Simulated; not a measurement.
# Layer-resolved density of states of Mg/Re(0001)

The density of states of Mg/Re(0001), projected onto the atoms of each layer (PBE, 6 × 6 k-points in the plane). Symbols along the top name the layers, the dashed line is the Fermi level. The brightest or darkest 1 % of values share one colour.

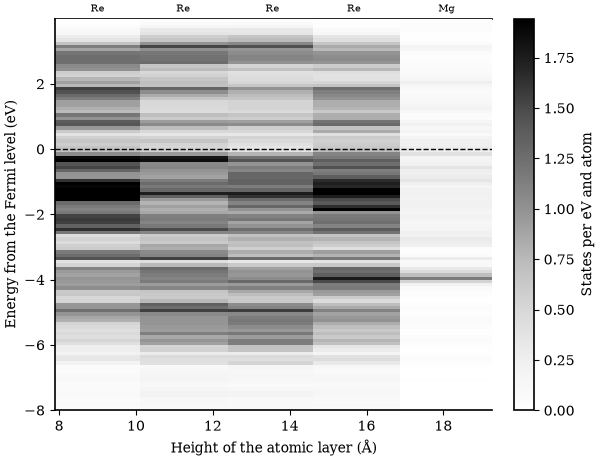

Within 1 eV of the Fermi level the Re layer at 9.0 Å has the most states, 1.08 per eV and atom, and the Mg layer at 18.1 Å the fewest, 0.23. There is one Mg atom to 13.2 Å² of surface. Mg sits on the upper face alone, in fcc hollows; whether it would rather sit elsewhere isn't told here. The lower face is bare. Spin–orbit coupling is left out.

Values given without a source come from calculations.

Measured cost: 5.3 min on 4 threads of Arm Neoverse V2, shared host (relaxation of atoms and DOS, PBE, MgRe8, 18 atoms, k-mesh 6×6×1, cutoff 420 eV).
